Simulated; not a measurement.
**Single-point calculation of CuMoO₂ (part 1 of 2)**

CuMoO₂ (R-3m, 4 atoms in the cell), computed with DFT LDA+U, scalar-relativistic, plane waves, PAW, Ueff = 3 eV on Mo atom 2 d, spin-polarised.

The structure was built on a prototype by a generator; it need not be a known phase. It belongs to a series of runs on one base structure; here: total moment locked. Figures and captions count atoms from 1; the log counts them from 0 in places.

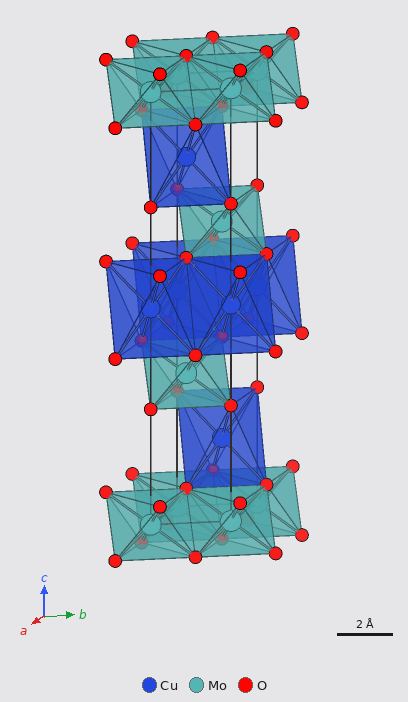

Figure 1. The input geometry (polyhedral view of the cell 3 times as large as that of the calculation, set on its symmetry axes, seen slightly off an axis; polyhedra are completed across the faces of the cell). An atom can appear more than once, as a periodic image.

### The input
```yaml
crystal:
  lattice:
    - [1.50094674, 0.866572, 5.44900941]
    - [-1.50094674, 0.866572, 5.44900941]
    - [0.0, -1.733144, 5.44900941]
  atoms:
    - { symbol: Cu, position: [0.5, 0.5, 0.5] }
    - { symbol: Mo, position: [0.0, 0.0, 0.0], spin: 3.0 }
    - { symbol: O, position: [0.2667, 0.2667, 0.2667] }
    - { symbol: O, position: [0.7333, 0.7333, 0.7333] }
basis:
  ecutwfc: 420
  ecutrho_ratio: 4
kpoints:
  mp_grid: { grid: [7, 7, 7] }
hamiltonian:
  xc: lda
  hubbard:
    sites:
      - { site: 1, l: d, u_eff: 3.0, starting_ns: [{ spin: up, occupation_matrix: s1up }, { spin: down, occupation_matrix: s1down }] }
    double_counting: amf
    occupation_matrices:
      s1up:
        matrix:
          - [0.97, 0.0, 0.0, 0.0, 0.0]
          - [0.0, 0.64361, 0.0, 0.0, -0.45115]
          - [0.0, 0.0, 0.64414, -0.45098, 0.0]
          - [0.0, 0.0, -0.45098, 0.34586, 0.0]
          - [0.0, -0.45115, 0.0, 0.0, 0.34639]
      s1down:
        matrix:
          - [0.02, 0.0, 0.0, 0.0, 0.0]
          - [0.0, 0.02, 0.0, 0.0, 0.0]
          - [0.0, 0.0, 0.02, 0.0, 0.0]
          - [0.0, 0.0, 0.0, 0.02, 0.0]
          - [0.0, 0.0, 0.0, 0.0, 0.02]
    ns_hold: { iters: 8 }
scf:
  occupations: { method: gaussian, width: 0.05 }
  lower_state_search: "off"
  max_iter: 150
output:
  forces: true
  stress: true
  eigenvalues: true
  populations: true
  hubbard: { sites: [{ site: 1, l: d }] }
magnetization:
  spin_polarized: true
  initial_magnetization: 3.0
  spin_locking: { lock_magnetization: hard }
```

Run on 2 threads of Arm Neoverse V1, 16 GiB of memory available, shared host.

Command:
```bash
dft run input.yaml --threads 2 --pin off --max-ram 3072MiB --backend cpu --events-out ev --progress --plain --runs-dir out
```

### The program's output
```
Warning: crystal.symmetry: narrowed to the stabiliser of the occupation matrices — unitary ops 12 → 4; lowered by the specified shell (site 1, l: d); largest admitted image defect 2.2e-16, smallest excluded 4.0e-4 — at a rounding scale rather than a splitting's, so precision (not physics) most likely lowered the group: (i) a fixed point transcribed at too few decimals — re-emit the block at full precision (to 7 decimals or more, rounded to nearest) from a symmetrised source (a converged report's `n_mat` / `n_mat_spinor`) (of a frozen-density pass: in the run whose state it reads); (ii) an ideal-frame block (an integer orbital projector, an idealised texture) on a cell whose axes stand turned off the Cartesian frame, by the skew part of `crystal.lattice` components quoted to fewer than ~8 significant digits (a pasted vc-relax cell, a converted CIF) or by a rigid turn of the whole cell — no re-emission of the block helps: idealise the lattice (type its vectors, and each `position_ang` with them, on the ideal axes at full precision, or, with the positions in fractional coordinates, give it by lengths and angles where the standard orientation, in which the cell is then laid, is the block's frame; more digits alone cure only the first) (of a frozen-density pass: in the run whose state it reads); (iii) or the lowering is deliberate and this small, and then it is physics — the group the occupation matrices admit
Warning: output.stress: scf.convergence.dr2_threshold = 1e-7 eV (the SCF's general default) is looser than the 4e-10 eV advised for a printed stress (1e-10 eV for each atom of the cell: 4). What an SCF threshold leaves in a stress goes as its square root, and in the free energy as the threshold itself, and one threshold admits the most on a small cell: of the crystals measured, under no hybrid functional and no lock of the moments, on runs that ended without the residual-converged pass, on stresses that held no estimate of that error, the worst erred by over 100 MPa in a component at 1e-7 eV an atom and by under 5 at 1e-10. Set scf.convergence.dr2_threshold to 4e-10 eV or tighter. The threshold is an SCF's pass mark: one that does not reach it within its budget of iterations ends unconverged, or closes short of it on a stop that the run arms, and scf.convergence.dr2_threshold's page says what that costs each kind of run
basis.fft_grid_basis auto: the FFT boxes are laid along the combinations [[1, 0, -1], [0, 1, -1], [0, 0, 1]] of the cell's own vectors, 3.002, 3.002 and 5.718 Å long. The dense box has 24×24×40 points. Along the cell's own vectors, as sized, it would have 40×40×40, 2.78 times as many. Of the 12 symmetry operations that the crystal satisfies within crystal.symmetry.tolerance (time reversal apart; of a slab, those that keep its plane) the dense box along the cell's own vectors carries 12, and the one as laid loses 8 of those. basis.fft_grid_basis: typed keeps the cell's own vectors: state it where this run's energies or levels are differenced outside the engine with another run's, or held beside a run that keeps those vectors.
Cu: projections on atomic orbitals take those of the free atom [Ne] 3s2 3p6 3d10 4s1, of charge +0.00 (hamiltonian.pseudopotentials.projection_atoms); the dataset's partial waves leave at most 2.0e-6 of an orbital's norm unspanned inside its sphere
Mo: projections on atomic orbitals take those of the free atom [Ar 3d10] 4s2 4p6 4d5 5s1, of charge +0.00 (hamiltonian.pseudopotentials.projection_atoms); the dataset's partial waves leave at most 6.0e-6 of an orbital's norm unspanned inside its sphere
O: projections on atomic orbitals take those of the free atom [He] 2s2 2p4, of charge +0.00 (hamiltonian.pseudopotentials.projection_atoms); the dataset's partial waves leave at most 1.9e-8 of an orbital's norm unspanned inside its sphere
Engine: dft, aarch64-unknown-linux-gnu
Pseudopotentials: kind: paw
Pseudopotential: Cu, paw, valence charge 19, recommended cutoff 420 eV (normal), Cu.paw
Pseudopotential: Mo, paw, valence charge 14, recommended cutoff 420 eV (normal), Mo.paw
Pseudopotential: O, paw, valence charge 6, recommended cutoff 420 eV (normal), O.paw
Functional definition: SPW92
  exchange = slater_x
  correlation = pw_c
Crystal: 4 atoms, lattice volume = 42.524 Å³
Basis set: ecut = 420 eV, 799 PW (Γ), FFT grids on a1−a3, a2−a3, a3
Bands: 29, of which v1, the nominal top of the filled ones, is band 23 counted from 1 (22 counted from 0)
Symmetry: 4 space group operations
k-points: 100 of 343
Non-local potential: Cu, projectors of the file, l = 0: 3, l = 1: 2, l = 2: 3, l = 3: 1
Non-local potential: Mo, projectors of the file, l = 0: 3, l = 1: 2, l = 2: 2, l = 3: 1
Non-local potential: O, projectors of the file, l = 0: 2, l = 1: 2, l = 2: 1
PAW form: soft (Blöchl's): semilocal exchange-correlation on the pseudo side does not see the compensation charge
PAW frozen core: Cu, regenerated for the run's functional, and the local potential with it (the file was generated under x = pbe(κ = 0.804, μ = 0.2195149727645171), c = pbe(β = 0.06672455060314922))
PAW frozen core: Mo, regenerated for the run's functional, and the local potential with it (the file was generated under x = pbe(κ = 0.804, μ = 0.2195149727645171), c = pbe(β = 0.06672455060314922))
PAW frozen core: O, regenerated for the run's functional, and the local potential with it (the file was generated under x = pbe(κ = 0.804, μ = 0.2195149727645171), c = pbe(β = 0.06672455060314922))
PAW one-centre angular grid: Cu, 590 points (default); XC on 64 Gauss nodes
PAW one-centre angular grid: Mo, 590 points (default); XC on 64 Gauss nodes
PAW one-centre angular grid: O, 110 points (default); XC on 64 Gauss nodes
Initial density: superposition of atomic densities (chi_scale 0.1, normalization cell, long waves kept (reshape's long-wave potential 0.26 eV rms))
Starting moments: Σ|m| = 3 μB on 1 of 4 sites
Initial wavefunctions: pseudopotential atomic-orbital guess
Functional: x = slater, c = lda
```

Cost: the run behind this (4 atoms in its input) took 23 s on 2 threads of Arm Neoverse V1. The machine was shared, and the program was a development build.
